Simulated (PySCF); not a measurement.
HO (charge −1): geometry relaxation

System: HO, charge −1.
Method: HF/jun-cc-pV(D+d)Z, RHF, sfX2C (PySCF 2.14.0).

The atoms were displaced at random from an optimised geometry. Figures and captions count atoms from 1; the log counts them from 0 in places.

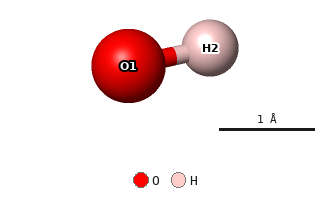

**Figure 1.** The structure as given in the input (ball-and-stick view, seen at a tilt; atoms are numbered from 1 in the order of the input).

### The input (calc.py)
```python
# [OH-]
from pyscf import gto
from pyscf.geomopt.geometric_solver import kernel as optimise

mol = gto.Mole()
mol.atom = 'O 0.457299 -0.159631 0.248347; H -0.376152 0.097377 -0.099312'
mol.charge = -1
mol.max_memory = 1860
mol.verbose = 4
mol.basis = 'jun-cc-pv(d+d)z'
mol.build()

mf = mol.RHF()
mf = mf.sfx2c1e()
mf = mf.density_fit()
converged, mol_eq = optimise(mf, maxsteps=100)
print('converged:', converged)
print(mol_eq.tostring())

mf.reset(mol_eq)
mol = mol_eq
mf.kernel()
energy = mf.e_tot
print('E(%s) = %.9f' % ('HF', energy))
```

Run on 1 thread of Arm Neoverse V1, 24 GiB of memory available, shared host.

Launched with:
```bash
OMP_NUM_THREADS=1 python calc.py
```

### Output
```
PySCF version 2.14.0

[INPUT] num. atoms = 2
[INPUT] num. electrons = 10
[INPUT] charge = -1
[INPUT] spin (= nelec alpha-beta = 2S) = 0
[INPUT] symmetry False subgroup None
[INPUT] Mole.unit = angstrom
[INPUT] Symbol           X                Y                Z      unit          X                Y                Z       unit  Magmom
[INPUT]  1 O      0.457299000000  -0.159631000000   0.248347000000 AA    0.864169867037  -0.301658870990   0.469307813857 Bohr   0.0
[INPUT]  2 H     -0.376152000000   0.097377000000  -0.099312000000 AA   -0.710824261207   0.184015860832  -0.187672480883 Bohr   0.0

nuclear repulsion = 4.50884253154955
number of shells = 7
number of NR pGTOs = 37
number of NR cGTOs = 23
basis = jun-cc-pv(d+d)z
ecp = {}
Create scanner for <class 'pyscf.df.grad.rhf.Gradients'>
Create scanner for <class 'pyscf.df.df_jk.DFsfX2C1eRHF'>

#|     Arguments passed to driver run_optimizer():      |#
customengine              <pyscf.geomopt.geometric_solver.PySCFEngine object>
maxiter                   100
----------------------------------------------------------
Custom engine selected.
Bonds will be generated from interatomic distances less than 1.20 times sum of covalent radii
6 internal coordinates being used (instead of 6 Cartesians)
Internal coordinate system (atoms numbered from 1):
Distance 1-2
Translation-X 1-2
Translation-Y 1-2
Translation-Z 1-2
Rotation-A 1-2
Rotation-B 1-2
Rotation-C 1-2
<class 'geometric.internal.Distance'> : 1
<class 'geometric.internal.TranslationX'> : 1
<class 'geometric.internal.TranslationY'> : 1
<class 'geometric.internal.TranslationZ'> : 1
<class 'geometric.internal.RotationA'> : 1
<class 'geometric.internal.RotationB'> : 1
<class 'geometric.internal.RotationC'> : 1
> ===== Optimization Info: ====
> Job type: Energy minimization
> Maximum number of optimization cycles: 100
> Initial / maximum trust radius (Angstrom): 0.100 / 0.300
> Convergence Criteria:
> Will converge when all 5 criteria are reached:
>  |Delta-E| < 1.00e-06
>  RMS-Grad  < 3.00e-04
>  Max-Grad  < 4.50e-04
>  RMS-Disp  < 1.20e-03
>  Max-Disp  < 1.80e-03
> === End Optimization Info ===

Geometry optimization cycle 1
Cartesian coordinates (Angstrom)
 Atom        New coordinates             dX        dY        dZ
   O   0.457299  -0.159631   0.248347    0.000000  0.000000  0.000000
   H  -0.376152   0.097377  -0.099312    0.000000  0.000000  0.000000

WARN: Mole.unit (angstrom) is changed to Bohr

New geometry
   1 O      0.457299000000  -0.159631000000   0.248347000000 AA    0.864169867037  -0.301658870990   0.469307813857 Bohr
   2 H     -0.376152000000   0.097377000000  -0.099312000000 AA   -0.710824261207   0.184015860832  -0.187672480883 Bohr

******** <class 'pyscf.scf.hf.DFsfX2C1eRHF_Scanner'> ********
method = DFsfX2C1eRHF_Scanner
initial guess = minao
damping factor = 0
level_shift factor = 0
DIIS = <class 'pyscf.scf.diis.CDIIS'>
diis_start_cycle = 1
diis_space = 8
diis_damp = 0
SCF conv_tol = 1e-09
SCF conv_tol_grad = None
SCF max_cycles = 50
direct_scf = False

******** <class 'pyscf.x2c.sfx2c1e.SpinFreeX2CHelper'> ********
approx = 1e
xuncontract = 1
Set gradient conv threshold to 3.16228e-05
Initial guess from minao.
******** <class 'pyscf.df.df.DF'> ********
auxbasis = None
ETB for H: l = 0, exps = 0.244 * 2^n , n = 0..6
ETB for H: l = 1, exps = 0.5956307581043813 * 2^n , n = 0..3
ETB for H: l = 2, exps = 1.454 * 2^n , n = 0..0
ETB for O: l = 0, exps = 0.15792 * 2^n , n = 0..14
ETB for O: l = 1, exps = 0.14715294900205025 * 2^n , n = 0..11
ETB for O: l = 2, exps = 0.13712 * 2^n , n = 0..9
ETB for O: l = 3, exps = 0.5700652594221122 * 2^n , n = 0..4
ETB for O: l = 4, exps = 2.37 * 2^n , n = 0..0

WARN: Even tempered Gaussians are generated as DF auxbasis for  H O

init E= -75.1182498725674
  HOMO = -0.435330806850495  LUMO = 0.125952535225064  gap/eV = 15.27330
cycle= 1 E= -75.3138504020664  delta_E= -0.196  |g|= 0.748  |ddm|= 1.04
  HOMO = 0.0878300553036511  LUMO = 0.395672295852383  gap/eV = 8.37681
cycle= 2 E= -75.3418788304265  delta_E= -0.028  |g|= 0.714  |ddm|= 1.06
  HOMO = -0.101962547257994  LUMO = 0.378080398494538  gap/eV = 13.06263
cycle= 3 E= -75.4416668022185  delta_E= -0.0998  |g|= 0.0185  |ddm|= 0.448
  HOMO = -0.10416360565863  LUMO = 0.380157235916867  gap/eV = 13.17904
cycle= 4 E= -75.4417901108625  delta_E= -0.000123  |g|= 0.00758  |ddm|= 0.0319
  HOMO = -0.107264559290371  LUMO = 0.379657095196166  gap/eV = 13.24981
cycle= 5 E= -75.4418045056291  delta_E= -1.44e-05  |g|= 0.00105  |ddm|= 0.0129
  HOMO = -0.107449894607454  LUMO = 0.37954712084894  gap/eV = 13.25186
cycle= 6 E= -75.441804899754  delta_E= -3.94e-07  |g|= 0.000169  |ddm|= 0.00231
  HOMO = -0.107400684446732  LUMO = 0.379541290835459  gap/eV = 13.25037
cycle= 7 E= -75.4418049252984  delta_E= -2.55e-08  |g|= 4.67e-05  |ddm|= 0.000625
  HOMO = -0.107396319959485  LUMO = 0.379536574123994  gap/eV = 13.25012
cycle= 8 E= -75.4418049274397  delta_E= -2.14e-09  |g|= 1.08e-05  |ddm|= 0.000121
  HOMO = -0.10739925316377  LUMO = 0.379535269299091  gap/eV = 13.25016
cycle= 9 E= -75.44180492752  delta_E= -8.02e-11  |g|= 1.17e-06  |ddm|= 3.16e-05
  HOMO = -0.107399295586388  LUMO = 0.379535211019292  gap/eV = 13.25016
Extra cycle  E= -75.4418049275209  delta_E= -9.09e-13  |g|= 4.76e-07  |ddm|= 3.63e-06
converged SCF energy = -75.4418049275209

******** <class 'pyscf.grad.rhf.Gradients_Scanner'> for <class 'pyscf.scf.hf.DFsfX2C1eRHF_Scanner'> ********
unit = Eh/Bohr
--------------- DFsfX2C1eRHF_Scanner gradients ---------------
         x                y                z
0 O    -0.0114223024     0.0035222504    -0.0047646067
1 H     0.0114223024    -0.0035222504     0.0047646067
----------------------------------------------
cycle 1: E = -75.4418049275  dE = -75.4418  norm(grad) = 0.0181976
Step    0 : Gradient = 1.287e-02/1.287e-02 (rms/max) Energy = -75.4418049275
Hessian Eigenvalues: 5.00000e-02 5.00000e-02 5.00000e-02 ... 5.00000e-02 5.00000e-02 6.02675e-01

Geometry optimization cycle 2
Cartesian coordinates (Angstrom)
 Atom        New coordinates             dX        dY        dZ
   O   0.462314  -0.161177   0.250439    0.005015 -0.001546  0.002092
   H  -0.381167   0.098923  -0.101404   -0.005015  0.001546 -0.002092
New geometry
   1 O      0.462313658300  -0.161177350472   0.250438773848 AA    0.873646197832  -0.304581049875   0.473260693545 Bohr
   2 H     -0.381166658300   0.098923350472  -0.101403773848 AA   -0.720300592002   0.186938039717  -0.191625360570 Bohr

******** <class 'pyscf.scf.hf.DFsfX2C1eRHF_Scanner'> ********
method = DFsfX2C1eRHF_Scanner
initial guess = minao
damping factor = 0
level_shift factor = 0
DIIS = <class 'pyscf.scf.diis.CDIIS'>
diis_start_cycle = 1
diis_space = 8
diis_damp = 0
SCF conv_tol = 1e-09
SCF conv_tol_grad = None
SCF max_cycles = 50
direct_scf = False

******** <class 'pyscf.x2c.sfx2c1e.SpinFreeX2CHelper'> ********
approx = 1e
xuncontract = 1
Set gradient conv threshold to 3.16228e-05
******** <class 'pyscf.df.df.DF'> ********
auxbasis = None
ETB for H: l = 0, exps = 0.244 * 2^n , n = 0..6
ETB for H: l = 1, exps = 0.5956307581043813 * 2^n , n = 0..3
ETB for H: l = 2, exps = 1.454 * 2^n , n = 0..0
ETB for O: l = 0, exps = 0.15792 * 2^n , n = 0..14
ETB for O: l = 1, exps = 0.14715294900205025 * 2^n , n = 0..11
ETB for O: l = 2, exps = 0.13712 * 2^n , n = 0..9
ETB for O: l = 3, exps = 0.5700652594221122 * 2^n , n = 0..4
ETB for O: l = 4, exps = 2.37 * 2^n , n = 0..0

WARN: Even tempered Gaussians are generated as DF auxbasis for  H O

init E= -75.4373403093753
  HOMO = -0.108547953340846  LUMO = 0.379895503183698  gap/eV = 13.29122
cycle= 1 E= -75.4419318346003  delta_E= -0.00459  |g|= 0.00467  |ddm|= 0.0137
  HOMO = -0.106967640446009  LUMO = 0.38108593439179  gap/eV = 13.28061
cycle= 2 E= -75.4419379760024  delta_E= -6.14e-06  |g|= 0.00174  |ddm|= 0.00416
  HOMO = -0.10774205264225  LUMO = 0.381006451763271  gap/eV = 13.29952
cycle= 3 E= -75.441938826278  delta_E= -8.5e-07  |g|= 0.000949  |ddm|= 0.00167
  HOMO = -0.107522932418151  LUMO = 0.381046438961625  gap/eV = 13.29465
cycle= 4 E= -75.441939137341  delta_E= -3.11e-07  |g|= 0.000317  |ddm|= 0.00084
  HOMO = -0.107604632808083  LUMO = 0.381070027689745  gap/eV = 13.29751
cycle= 5 E= -75.4419392169993  delta_E= -7.97e-08  |g|= 7.61e-05  |ddm|= 0.000637
  HOMO = -0.107594254418571  LUMO = 0.381079908696893  gap/eV = 13.29750
cycle= 6 E= -75.4419392210727  delta_E= -4.07e-09  |g|= 1.06e-05  |ddm|= 0.000164
  HOMO = -0.107593337568084  LUMO = 0.381080694421085  gap/eV = 13.29750
cycle= 7 E= -75.4419392211425  delta_E= -6.98e-11  |g|= 1.53e-06  |ddm|= 2.86e-05
  HOMO = -0.10759340870396  LUMO = 0.381080678985428  gap/eV = 13.29750
Extra cycle  E= -75.4419392211442  delta_E= -1.71e-12  |g|= 5.85e-07  |ddm|= 4.86e-06
converged SCF energy = -75.4419392211442

******** <class 'pyscf.grad.rhf.Gradients_Scanner'> for <class 'pyscf.scf.hf.DFsfX2C1eRHF_Scanner'> ********
unit = Eh/Bohr
--------------- DFsfX2C1eRHF_Scanner gradients ---------------
         x                y                z
0 O     0.0000998252    -0.0000307827     0.0000416403
1 H    -0.0000998252     0.0000307827    -0.0000416403
----------------------------------------------
cycle 2: E = -75.4419392211  dE = -0.000134294  norm(grad) = 0.000159038
Step    1 : Displace = 5.649e-03/5.649e-03 (rms/max) Trust = 1.000e-01 (=) Grad = 1.125e-04/1.125e-04 (rms/max) E (change) = -75.4419392211 (-1.343e-04) Quality = 0.978
Hessian Eigenvalues: 5.00000e-02 5.00000e-02 5.00000e-02 ... 5.00000e-02 5.00000e-02 6.07942e-01

Geometry optimization cycle 3
Cartesian coordinates (Angstrom)
 Atom        New coordinates             dX        dY        dZ
   O   0.462270  -0.161164   0.250421   -0.000043  0.000013 -0.000018
   H  -0.381123   0.098910  -0.101386    0.000043 -0.000013  0.000018
New geometry
   1 O      0.462270212408  -0.161163953223   0.250420651198 AA    0.873564096996  -0.304555732744   0.473226446700 Bohr
   2 H     -0.381123212408   0.098909953223  -0.101385651198 AA   -0.720218491165   0.186912722585  -0.191591113726 Bohr

******** <class 'pyscf.scf.hf.DFsfX2C1eRHF_Scanner'> ********
method = DFsfX2C1eRHF_Scanner
initial guess = minao
damping factor = 0
level_shift factor = 0
DIIS = <class 'pyscf.scf.diis.CDIIS'>
diis_start_cycle = 1
diis_space = 8
diis_damp = 0
SCF conv_tol = 1e-09
SCF conv_tol_grad = None
SCF max_cycles = 50
direct_scf = False

******** <class 'pyscf.x2c.sfx2c1e.SpinFreeX2CHelper'> ********
approx = 1e
xuncontract = 1
Set gradient conv threshold to 3.16228e-05
******** <class 'pyscf.df.df.DF'> ********
auxbasis = None
ETB for H: l = 0, exps = 0.244 * 2^n , n = 0..6
ETB for H: l = 1, exps = 0.5956307581043813 * 2^n , n = 0..3
ETB for H: l = 2, exps = 1.454 * 2^n , n = 0..0
ETB for O: l = 0, exps = 0.15792 * 2^n , n = 0..14
ETB for O: l = 1, exps = 0.14715294900205025 * 2^n , n = 0..11
ETB for O: l = 2, exps = 0.13712 * 2^n , n = 0..9
ETB for O: l = 3, exps = 0.5700652594221122 * 2^n , n = 0..4
ETB for O: l = 4, exps = 2.37 * 2^n , n = 0..0

WARN: Even tempered Gaussians are generated as DF auxbasis for  H O

init E= -75.4419791458661
  HOMO = -0.107583806978924  LUMO = 0.381077367825294  gap/eV = 13.29715
cycle= 1 E= -75.4419392314262  delta_E= 3.99e-05  |g|= 4.01e-05  |ddm|= 0.000118
  HOMO = -0.107596887690104  LUMO = 0.381067260600942  gap/eV = 13.29723
cycle= 2 E= -75.441939231886  delta_E= -4.6e-10  |g|= 1.45e-05  |ddm|= 3.55e-05
  HOMO = -0.107589551861676  LUMO = 0.381068013244885  gap/eV = 13.29705
Extra cycle  E= -75.4419392319453  delta_E= -5.93e-11  |g|= 9.92e-06  |ddm|= 1.62e-05
converged SCF energy = -75.4419392319453

******** <class 'pyscf.grad.rhf.Gradients_Scanner'> for <class 'pyscf.scf.hf.DFsfX2C1eRHF_Scanner'> ********
unit = Eh/Bohr
--------------- DFsfX2C1eRHF_Scanner gradients ---------------
         x                y                z
0 O     0.0000030196    -0.0000009311     0.0000012596
1 H    -0.0000030196     0.0000009311    -0.0000012596
----------------------------------------------
cycle 3: E = -75.4419392319  dE = -1.08012e-08  norm(grad) = 4.81072e-06
Step    2 : Displace = 4.894e-05/4.894e-05 (rms/max) Trust = 1.414e-01 (+) Grad = 3.402e-06/3.402e-06 (rms/max) E (change) = -75.4419392319 (-1.080e-08) Quality = 1.038
Hessian Eigenvalues: 5.00000e-02 5.00000e-02 5.00000e-02 ... 5.00000e-02 5.00000e-02 6.07942e-01
Converged! =D

converged: True
O           0.46227021       -0.16116395        0.25042065
H          -0.38112321        0.09890995       -0.10138565

******** <class 'pyscf.df.df_jk.DFsfX2C1eRHF'> ********
method = DFsfX2C1eRHF
initial guess = minao
damping factor = 0
level_shift factor = 0
DIIS = <class 'pyscf.scf.diis.CDIIS'>
diis_start_cycle = 1
diis_space = 8
diis_damp = 0
SCF conv_tol = 1e-09
SCF conv_tol_grad = None
SCF max_cycles = 50
direct_scf = False

******** <class 'pyscf.x2c.sfx2c1e.SpinFreeX2CHelper'> ********
approx = 1e
xuncontract = 1
Set gradient conv threshold to 3.16228e-05
Initial guess from minao.
******** <class 'pyscf.df.df.DF'> ********
auxbasis = None
ETB for H: l = 0, exps = 0.244 * 2^n , n = 0..6
ETB for H: l = 1, exps = 0.5956307581043813 * 2^n , n = 0..3
ETB for H: l = 2, exps = 1.454 * 2^n , n = 0..0
ETB for O: l = 0, exps = 0.15792 * 2^n , n = 0..14
ETB for O: l = 1, exps = 0.14715294900205025 * 2^n , n = 0..11
ETB for O: l = 2, exps = 0.13712 * 2^n , n = 0..9
ETB for O: l = 3, exps = 0.5700652594221122 * 2^n , n = 0..4
ETB for O: l = 4, exps = 2.37 * 2^n , n = 0..0

WARN: Even tempered Gaussians are generated as DF auxbasis for  H O

init E= -75.1072136447635
  HOMO = -0.433671614415187  LUMO = 0.125023238293248  gap/eV = 15.20286
cycle= 1 E= -75.3134266038045  delta_E= -0.206  |g|= 0.748  |ddm|= 1.03
  HOMO = 0.0884293098910628  LUMO = 0.397348608089485  gap/eV = 8.40612
cycle= 2 E= -75.340407287473  delta_E= -0.027  |g|= 0.719  |ddm|= 1.06
  HOMO = -0.10203003037963  LUMO = 0.379429025416481  gap/eV = 13.10117
cycle= 3 E= -75.4418017519997  delta_E= -0.101  |g|= 0.0187  |ddm|= 0.452
  HOMO = -0.10432812659046  LUMO = 0.38161990504392  gap/eV = 13.22332
cycle= 4 E= -75.4419249563769  delta_E= -0.000123  |g|= 0.00757  |ddm|= 0.0318
  HOMO = -0.107465034009379  LUMO = 0.381159787494071  gap/eV = 13.29616
cycle= 5 E= -75.4419389200562  delta_E= -1.4e-05  |g|= 0.000977  |ddm|= 0.0128
  HOMO = -0.10764435552497  LUMO = 0.381066826532577  gap/eV = 13.29851
cycle= 6 E= -75.4419392206593  delta_E= -3.01e-07  |g|= 0.000143  |ddm|= 0.00225
  HOMO = -0.107596408521477  LUMO = 0.38106918345216  gap/eV = 13.29727
cycle= 7 E= -75.4419392314896  delta_E= -1.08e-08  |g|= 2.22e-05  |ddm|= 0.000576
  HOMO = -0.107590544089784  LUMO = 0.381068118306906  gap/eV = 13.29708
cycle= 8 E= -75.4419392319453  delta_E= -4.56e-10  |g|= 5.86e-06  |ddm|= 9.09e-05
  HOMO = -0.107592058181624  LUMO = 0.381067661271122  gap/eV = 13.29711
```

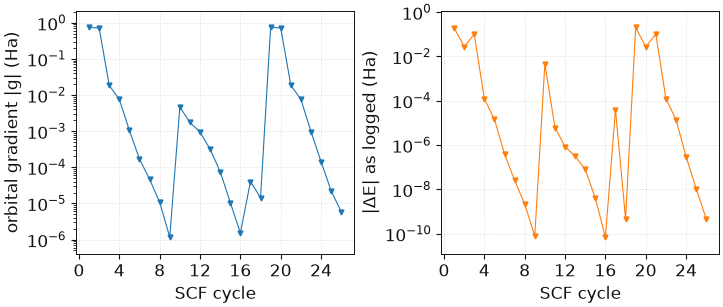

**Figure 2.** Convergence of the self-consistent field: orbital gradient |g| and size of the energy change against the SCF cycle. All cycles printed in the log are drawn one after another.

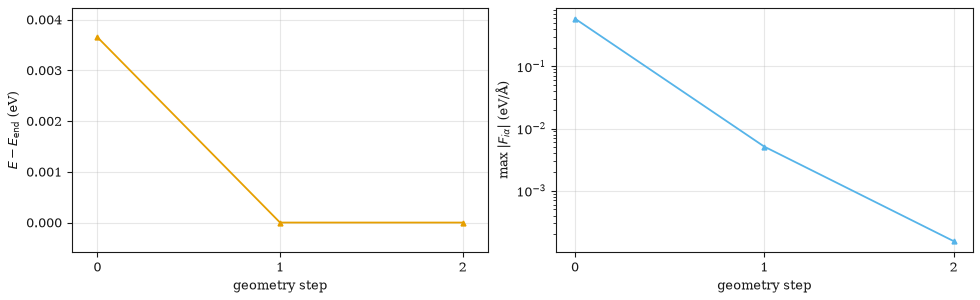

**Figure 3.** Progress of the relaxation, step by step (steps are counted from 0). The largest moves after the best rigid fit, 0.006 Å, are those of O1 and H2. By element the largest moves are O 0.006 Å, H 0.006 Å. Distances before and after: O1–H2 0.939 → 0.950 Å. Over 2 geometry steps the energy falls by 0.004 eV. The largest force component goes from 0.59 to 0.00015 eV/Å. (Atoms are counted from 1 in the order of the input.)

```
Extra cycle  E= -75.4419392319691  delta_E= -2.38e-11  |g|= 2.79e-06  |ddm|= 9e-06
converged SCF energy = -75.4419392319691
E(HF) = -75.441939232
```

### Trajectory as extended XYZ (Å, eV, eV/Å), 3 frames, from step=0 to step=2
```
2
Properties=species:S:1:pos:R:3:forces:R:3 step=0 energy=-2052.87609
O     0.4573   -0.1596    0.2483    0.5874  -0.1811   0.2450
H    -0.3762    0.0974   -0.0993   -0.5874   0.1811  -0.2450
2
Properties=species:S:1:pos:R:3:forces:R:3 step=1 energy=-2052.87975
O     0.4623   -0.1612    0.2504   -0.0051   0.0016  -0.0021
H    -0.3812    0.0989   -0.1014    0.0051  -0.0016   0.0021
2
Properties=species:S:1:pos:R:3:forces:R:3 step=2 energy=-2052.87975
O     0.4623   -0.1612    0.2504   -0.0002   0.0000  -0.0001
H    -0.3811    0.0989   -0.1014    0.0002   0.0000   0.0001
```

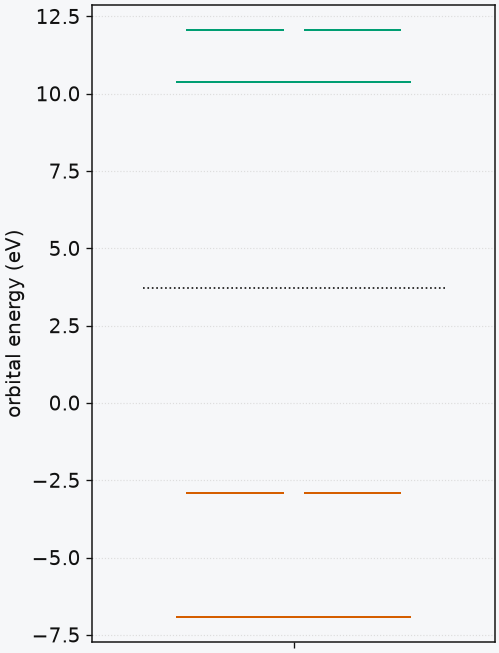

**Figure 4.** Orbital energies near the frontier; the dotted line parts filled from empty levels, and levels within 0.02 eV of each other stand side by side. Highest filled −2.93 eV, lowest empty 10.37 eV, 13.30 eV apart.

### Summary

| quantity | value |
| --- | --- |
| outcome | converged |
| total energy | −75.441939 hartree |
| basis functions | 23 |
| HOMO | −2.93 eV |
| LUMO | 10.37 eV |
| wall time | 1.4 s |
| peak memory | 0.14 GiB |

The record of the run, not the program, notes: dipole of an ion depends on the origin.
